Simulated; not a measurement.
# C_Al in AlN: formation energy and charge states

C on an Al site (C_Al) in AlN (F4̄3m), in a supercell of 54 atoms, by r²SCAN. Formation energies are given with chemical potentials of the pure elements. For Al that is the Al-rich limit. Other conditions shift all charge states alike, by an amount that depends on the compounds of C too. The solid line is the lowest formation energy, dotted lines continue each charge state, and the slope is the charge.

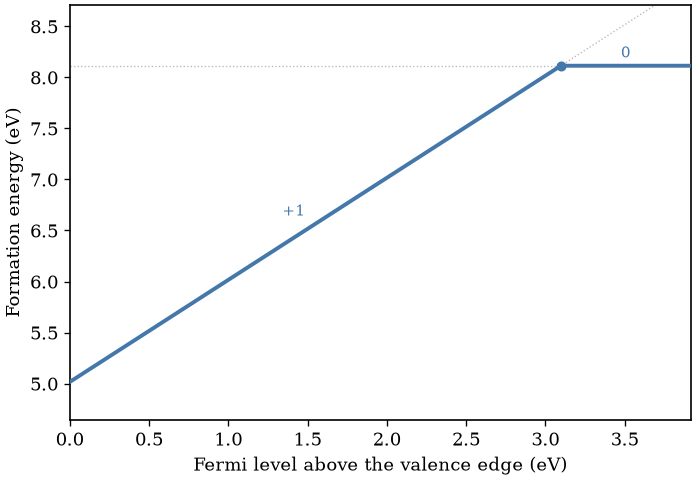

**Which charge state is the lowest with the Fermi level 2.4 eV above the valence edge, and what does the defect cost there?** +1, at 7.42 eV.

**Where is the level ε(+1/0)?** 3.10 eV above the valence edge, which is 0.82 eV below the conduction edge.

**Does it act as a donor or an acceptor when the Fermi level is in the middle of the gap?** As a donor: it is positively charged.

Charge states from +1 to −1 were run. Charged states carry corrections for the periodic images and the potential's zero, of up to 0.43 eV. The gap is 3.92 eV in r²SCAN, as a rule still less than the measured one. The chemical potential of C is that of the pure element; where a compound with the host's elements holds it more firmly, the true limit is lower, which raises all these energies alike and leaves the levels alone. The host's structure is taken as given; whether AlN has it at room conditions isn't tested.

Values given without a source come from calculations.

Wall times in the study that this comes from, which may hold more runs than are used here, all on 4 threads of Arm Neoverse V1, shared host:

| run | level | formula | atoms | charge | k-mesh | cutoff | runs | wall time |
| --- | --- | --- | --- | --- | --- | --- | --- | --- |
| relaxation of atoms | r2SCAN | Al26CN27 | 54 | -1 | 1×1×1 | 500 eV | 1 | 98 s |
| relaxation of atoms | r2SCAN, spin-polarised | Al26CN27 | 54 | 0 | 1×1×1 | 500 eV | 1 | 3 min |
| relaxation of atoms | r2SCAN | Al26CN27 | 54 | +1 | 1×1×1 | 500 eV | 1 | 50 s |
| relaxation of atoms and bands | r2SCAN | AlN | 2 | 0 | 3×3×3 | 500 eV | 1 | 2.1 s |
| SCF, from a saved state | r2SCAN | Al26CN27 | 54 | -1 | 2×2×2 | 500 eV | 1 | 44 s |
| SCF, from a saved state | r2SCAN, spin-polarised | Al26CN27 | 54 | 0 | 2×2×2 | 500 eV | 2 | 1.7 to 1.8 min each |
| SCF and fields at the nuclei, from a saved state | r2SCAN, spin-polarised | Al26CN27 | 54 | 0 | 2×2×2 | 500 eV | 1 | 1.7 min |
| SCF, from a saved state | r2SCAN | Al26CN27 | 54 | +1 | 2×2×2 | 500 eV | 1 | 42 s |
| SCF and bands | r2SCAN | AlN | 2 | 0 | 6×6×6 | 500 eV | 1 | 1.6 s |
| place-levels (post-processing) | r2SCAN | Al26CN27 | 54 | 0 | – | – | 1 | 0.31 s |

Each time is that of one step. Some steps read the files of earlier runs, which need not all be listed here.
